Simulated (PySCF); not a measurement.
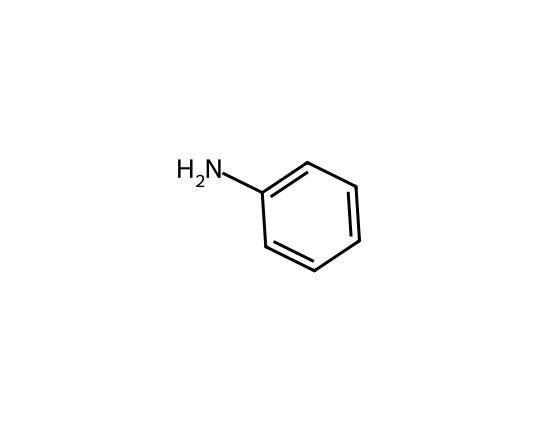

> Give its SMILES.

Nc1ccccc1

> Give the formula, hydrogens included.

C6H7N.

> An optimisation with PBE0-D3(BJ)/def2-TZVP gave a structure of which point group?

Cs.

The parts below concern this one geometry. Atoms keep their numbers from picture to picture. The geometry was computed by an optimisation with PBE0-D3(BJ)/def2-TZVP. No frequency run is at hand to confirm it as a minimum.

### Geometry

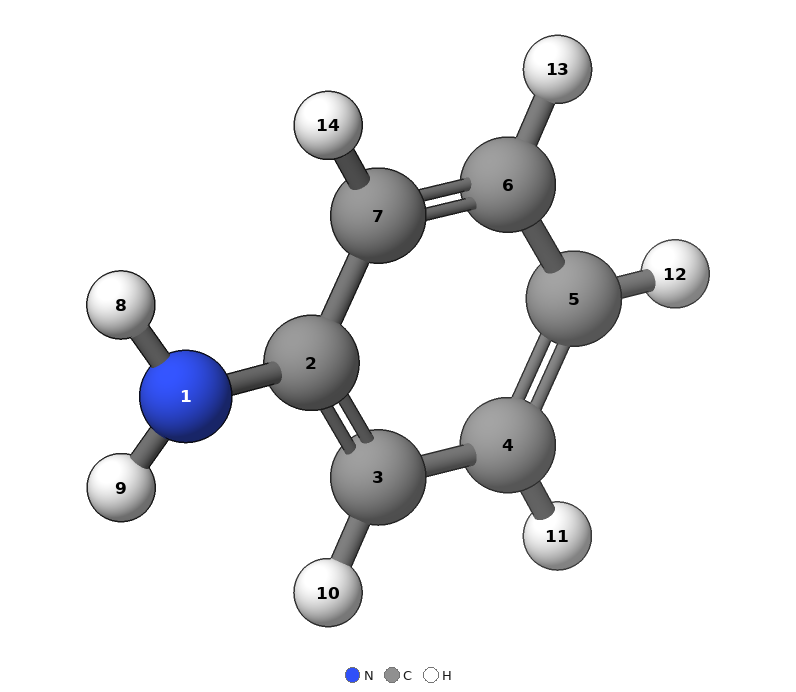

Atoms carry their numbers in the input. No frequency run is at hand to confirm it as a minimum.

Estimate the angles C2–N1–H8, N1–C2–C3, C3–C2–C7, C4–C5–C6, C4–C5–H12, C3–C4–C5, C5–C4–H11, C3–C4–H11, C2–C3–C4, C2–C3–H10, C4–C3–H10.

```json
{"angle": "C2–N1–H8", "degrees": "115.5"}
{"angle": "N1–C2–C3", "degrees": "120.7"}
{"angle": "C3–C2–C7", "degrees": "118.5"}
{"angle": "C4–C5–C6", "degrees": "118.8"}
{"angle": "C4–C5–H12", "degrees": "120.6"}
{"angle": "C3–C4–C5", "degrees": "120.8"}
{"angle": "C5–C4–H11", "degrees": "120.0"}
{"angle": "C3–C4–H11", "degrees": "119.2"}
{"angle": "C2–C3–C4", "degrees": "120.5"}
{"angle": "C2–C3–H10", "degrees": "119.4"}
{"angle": "C4–C3–H10", "degrees": "120.0"}
```

### Quadrupole coupling

No frequency run is at hand to confirm it as a minimum. Electric field gradients from the ground-state density, PBE0/pcSseg-2 (PySCF 2.14.0), non-relativistic apart from any core potentials.

Give the largest field-gradient component, the quadrupole coupling constant and the asymmetry for 14N at N1 (Q = 20.44 mb), 2H at H8 (Q = 2.86 mb), 2H at H10 (Q = 2.86 mb), 2H at H11 (Q = 2.86 mb), 2H at H12 (Q = 2.86 mb).

| atom | V_zz (a.u.) | e²qQ/h (MHz) | η |
| --- | --- | --- | --- |
| N1 | −1.038 | −4.98 | 0.10 |
| H8 | 0.397 | 0.267 | 0.18 |
| H10 | 0.296 | 0.199 | 0.09 |
| H11 | 0.296 | 0.199 | 0.06 |
| H12 | 0.300 | 0.201 | 0.08 |

### Levels of theory compared

No frequency run is at hand to confirm it as a minimum. Program: PySCF 2.14.0.

Tabulate dipole (D) at these levels: B97-2/pcSseg-2; KT3/pcSseg-2; PBE0/pcSseg-2; WP04/pcSseg-2 in chloroform (IEF-PCM); ωB97X-D/pcSseg-2; ωB97X-D/pcSseg-2 in chloroform (IEF-PCM).

| level | dipole (D) |
| --- | --- |
| B97-2/pcSseg-2 | 1.66 |
| KT3/pcSseg-2 | 1.68 |
| PBE0/pcSseg-2 | 1.66 |
| WP04/pcSseg-2 in chloroform (IEF-PCM) | 1.98 |
| ωB97X-D/pcSseg-2 | 1.61 |
| ωB97X-D/pcSseg-2 in chloroform (IEF-PCM) | 2.02 |

### Ring current

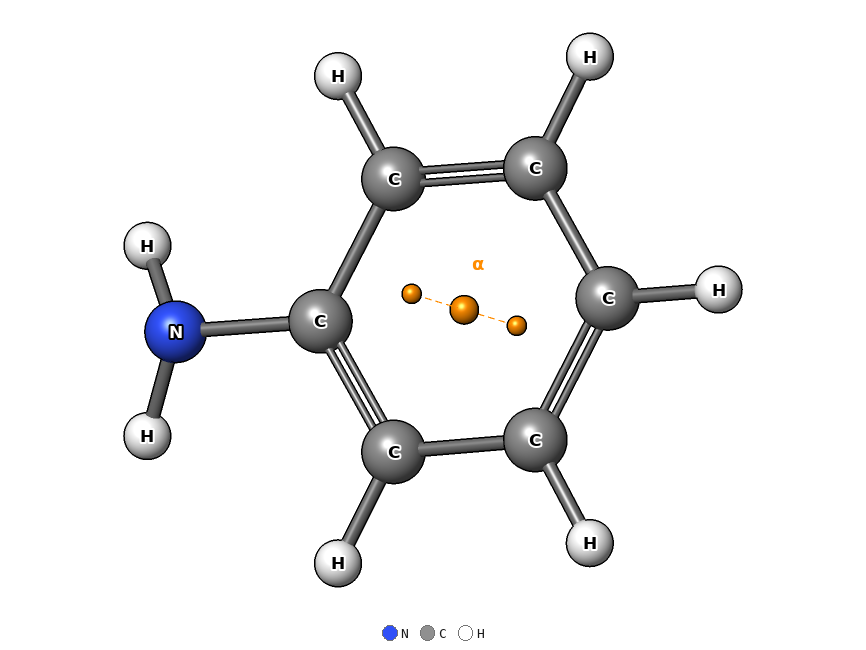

The small points mark where nucleus-independent chemical shifts (NICS) were computed: at the centre of each lettered ring and 1 Å above and below it. No frequency run is at hand to confirm it as a minimum. Properties computed with GIAO ωB97X-D/pcSseg-2 NMR shielding, non-relativistic, gas phase (PySCF 2.14.0).

Give NICS(0), NICS(1) and the out-of-plane component NICS(1)zz for each ring (means of the two sides).

```json
{"ring": "α", "members": "C6", "NICS(0)": "−8.0", "NICS(1)": "−8.9", "NICS(1)zz": "−25.9"}
```

Values in ppm.

> What do the values say about the ring currents?

Ring α: diatropic, as in an aromatic ring. NICS is one index among several.

Wall time of the runs with 14 atoms in the input: B97-2/pcSseg-2 NMR shielding, 1.8 min; WP04/pcSseg-2 NMR shielding, 1.8 min; wB97X-D/pcSseg-2 NMR shielding (2 runs), 2.2 to 2.5 min each; KT3/pcSseg-2 NMR shielding, 2.4 min; PBE0/pcSseg-2 NMR shielding, 2.7 min; PBE0-D3(BJ)/def2-TZVP geometry optimisation, 12 min. They ran on 2 threads of Intel Xeon at 2.5 GHz. Each time covers all that its run computed. The hosts were shared with other jobs.
